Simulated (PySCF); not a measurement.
# C4H6S2Si: NMR shielding calculation

C4H6S2Si, SMILES [SiH3]Sc1cccs1, computed with GIAO PBE0/pcSseg-1 NMR shielding, non-relativistic, gas phase (PySCF 2.14.0).

The geometry comes from this level: GFN2-xTB, MD frame at 1000 fs, 200 K. It belongs to a series of runs on one base structure; here: MD frame at 1000 fs, 200 K. Figures and captions count atoms from 1; the log counts them from 0 in places.

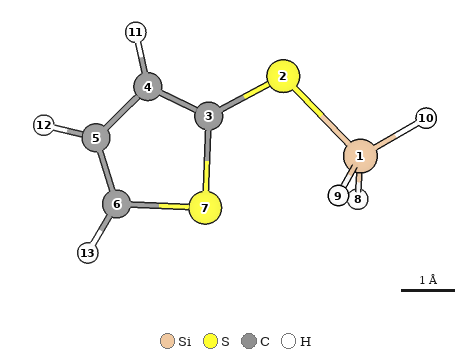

The structure as given in the input (ball-and-stick view, seen at a tilt; atoms are numbered from 1 in the order of the input). Bond lengths as drawn: C–C 1.34 to 1.46 Å, C–H 1.07 to 1.11 Å, C–S 1.70 to 1.76 Å, H–Si 1.45 to 1.48 Å and S–Si 2.14 Å.

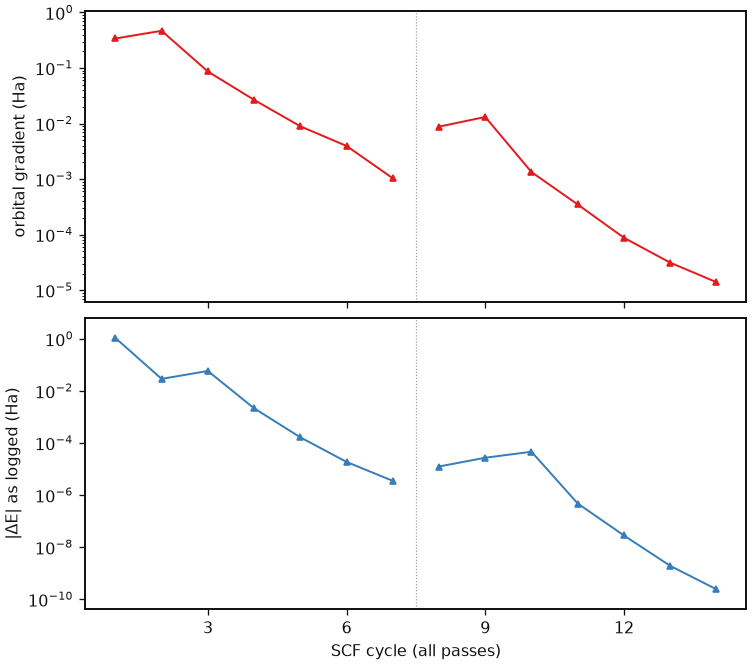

Convergence of the self-consistent field: orbital gradient and size of the energy change against the SCF cycle. The dotted line marks the change from a coarse to the final integration grid. The first 7 cycles use a coarse grid, the final grid takes over at cycle 8, and the field converges after 14 cycles in all.

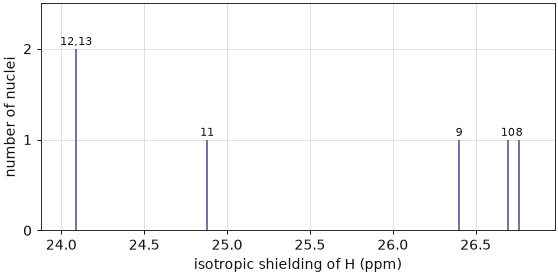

Isotropic shieldings of the hydrogen nuclei in this fixed geometry, labelled by atom number; shielding grows to the right, so chemical shift grows to the left. The least shielded is H12 (24.1 ppm), the most shielded H8 (26.8 ppm).

The input and output of the run follow.

Input file:
```
{"job": {"kind": "nmr", "xc": "PBE0", "basis": "pcSseg-1", "pop": false}, "charge": 0, "multiplicity": 1}
Si     2.228900    -0.094000     0.280400
S      0.506400    -0.945600     1.213700
C     -0.827200    -0.515200     0.248100
C     -2.132900    -0.725400     0.487500
C     -2.990200    -0.185900    -0.559800
C     -2.314500     0.297400    -1.610300
S     -0.582700     0.331400    -1.278900
H      1.933500     1.277400    -0.066100
H      2.416900    -0.921800    -0.926900
H      3.335100    -0.347600     1.235800
H     -2.590100    -1.130100     1.366900
H     -4.098000    -0.167400    -0.532300
H     -2.703200     0.749500    -2.545700
```

The first line tells a small driver script what to run in PySCF; the rest is the geometry in Å.

Launched with:
```bash
OMP_NUM_THREADS=1 python <driver script> task.json out
```

Log:
```
coarse grid: 12936 points
cycle   1  E = -1241.1646076039  dE =  1.091e+00  |g| = 3.401e-01  |ddm| = 3.791e+00
cycle   2  E = -1241.1354721274  dE =  2.914e-02  |g| = 4.677e-01  |ddm| = 9.083e-01
cycle   3  E = -1241.1942092086  dE = -5.874e-02  |g| = 8.667e-02  |ddm| = 6.446e-01
cycle   4  E = -1241.1963758696  dE = -2.167e-03  |g| = 2.674e-02  |ddm| = 1.510e-01
cycle   5  E = -1241.1965421137  dE = -1.662e-04  |g| = 8.935e-03  |ddm| = 4.107e-02
cycle   6  E = -1241.1965609698  dE = -1.886e-05  |g| = 3.957e-03  |ddm| = 1.552e-02
cycle   7  E = -1241.1965644969  dE = -3.527e-06  |g| = 1.037e-03  |ddm| = 4.423e-03
final grid: 112488 points
cycle   8  E = -1241.2426808212  dE = -1.257e-05  |g| = 8.808e-03  |ddm| = 2.872e-02
cycle   9  E = -1241.2426535183  dE =  2.730e-05  |g| = 1.315e-02  |ddm| = 2.353e-02
cycle  10  E = -1241.2426999156  dE = -4.640e-05  |g| = 1.339e-03  |ddm| = 1.632e-02
cycle  11  E = -1241.2427003918  dE = -4.762e-07  |g| = 3.496e-04  |ddm| = 2.008e-03
cycle  12  E = -1241.2427004200  dE = -2.821e-08  |g| = 8.800e-05  |ddm| = 4.597e-04
cycle  13  E = -1241.2427004219  dE = -1.925e-09  |g| = 3.137e-05  |ddm| = 1.449e-04
cycle  14  E = -1241.2427004221  dE = -2.415e-10  |g| = 1.397e-05  |ddm| = 4.760e-05
converged SCF energy = -1241.2427004221

GIAO shielding tensors (ppm)
atom      isotropic    diamagn.    paramagn.     s11        s22        s33       span
  0 Si     408.874     878.658    -469.784    383.314    392.415    450.894     67.581
  1 S      634.767    1057.372    -422.605    418.410    590.980    894.911    476.501
  2 C       44.923     265.090    -220.167    -32.116     38.092    128.793    160.909
  3 C       60.793     247.427    -186.634    -15.213     56.861    140.732    155.945
  4 C       49.014     256.064    -207.050    -34.731     45.040    136.733    171.464
  5 C       49.445     262.884    -213.439    -33.274     50.041    131.567    164.841
  6 S      238.092    1058.232    -820.140     84.277    281.652    348.346    264.070
  7 H       26.763      29.084      -2.321     22.772     25.867     31.650      8.878
  8 H       26.401      28.363      -1.962     22.582     24.645     31.975      9.393
  9 H       26.695      27.562      -0.867     22.938     24.440     32.705      9.767
 10 H       24.880      31.105      -6.225     21.188     24.846     28.607      7.419
 11 H       24.083      28.145      -4.062     20.881     23.829     27.539      6.658
 12 H       24.097      29.930      -5.833     21.098     23.502     27.692      6.594
```

Summary:

- outcome: converged
- total energy: −1241.242700 hartree
- HOMO: −6.19 eV
- LUMO: −0.56 eV
- dipole moment: 1.12 D
- isotropic shielding, Si: 408.9 ppm
- isotropic shielding, S: 238.1 to 634.8 ppm
- isotropic shielding, C: 44.9 to 60.8 ppm
- isotropic shielding, H: 24.1 to 26.8 ppm
- hardware: 1 CPU thread, shared host
- wall time: 54 s
- peak memory: 0.78 GiB

Hardware: one thread of Intel Xeon at 2.5 GHz. The machine was shared with other jobs.
